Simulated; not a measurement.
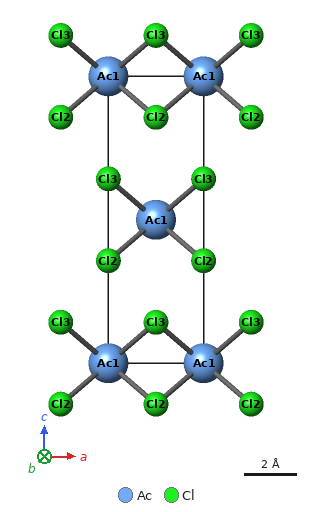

Starting structure of solid AcCl2 (built on the MoSi2 type). The picture is a ball-and-stick view of the conventional cell (2 times the calculation's cell), seen along the b axis. Lengths and directions refer to the drawn axes.

Case: volume 25.879 Å^3/atom.

Level of theory: DFT PBEsol, scalar-relativistic, plane waves, PAW.

Input file:
```yaml
crystal:
  lattice:
    - [-1.8608487637, 1.8608487637, 5.6051965254]
    - [1.8608487637, -1.8608487637, 5.6051965254]
    - [1.8608487637, 1.8608487637, -5.6051965254]
  atoms:
    - { symbol: Ac, position: [0.0, 0.0, 0.0] }
    - { symbol: Cl, position: [0.3573170232, 0.3573170232, 0.0] }
    - { symbol: Cl, position: [0.6426829768, 0.6426829768, 0.0] }
basis:
  ecutwfc: 600
  ecutrho_ratio: 5
kpoints:
  mp_grid: { grid: [12, 12, 12] }
hamiltonian:
  xc: pbesol
scf:
  occupations: { method: gaussian, width: 0.05 }
output:
  forces: true
  stress: true
  eigenvalues: true
relax:
  f_tol: 0.01
  max_steps: 40
  cell: { stress_tol: 0.1, fix: [volume] }
```

Q: Where does the relaxation end?

A: The energy falls by 0.7 meV per cell of the calculation in 2 accepted moves (3 points after the start). Largest force component: 0.026 eV/Å at the start, 0.0032 eV/Å at the end. Pressure: −0.17 GPa at the start and 0.20 GPa at the end. The SCF was repeated once at an unchanged geometry on a basis and grid sized afresh for the cell, which shifted the energy by less than 0.05 meV per cell of the calculation at most. The largest moves relative to the cell, 0.011 Å, are those of Cl2 and Cl3. Cl3 goes along −c. Ac stays in place. The drawn cell changes at constant volume: a = b 3.722 → 3.706 Å (−0.4 %), c 11.210 → 11.306 Å (+0.9 %). Near-neighbour distances that change, for instance: Ac1–Cl2 3.080 → 3.072 Å. The space group stays I4/mmm (No. 139).

History of the run:

```json
{"step": "0", "E − E(0), meV/atom": "0.00", "largest force component, eV/Å": "0.0258", "pressure, GPa": "-0.17", "note": ""}
{"step": "1", "E − E(0), meV/atom": "-0.16", "largest force component, eV/Å": "0.0012", "pressure, GPa": "0.01", "note": ""}
{"step": "2", "E − E(0), meV/atom": "-0.24", "largest force component, eV/Å": "0.0031", "pressure, GPa": "0.20", "note": ""}
{"step": "3", "E − E(0), meV/atom": "-0.24", "largest force component, eV/Å": "0.0032", "pressure, GPa": "0.20", "note": "same geometry, new basis"}
```

Final geometry:

```
CELL_PARAMETERS angstrom
-1.85293 1.85293 5.65322
1.85293 -1.85293 5.65322
1.85293 1.85293 -5.65322
ATOMIC_POSITIONS crystal
Ac 0.00000 0.00000 0.00000
Cl 0.35828 0.35828 0.00000
Cl 0.64172 0.64172 0.00000
```

After the run, drawn alike:

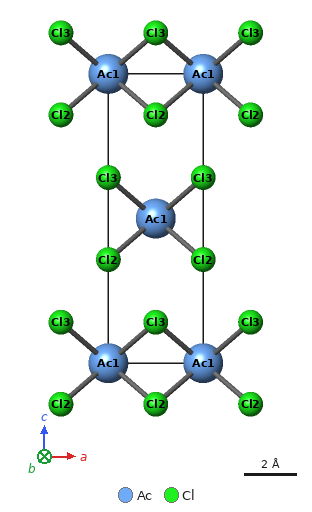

Limits of the set-up: an odd number of electrons was run without spin polarisation, which fails if the electron would localise.

Cost: the PBEsol fixed-volume relaxation behind this (3 atoms in its input) took 66 s of wall time on 4 threads (processor not recorded). The program was a development build.
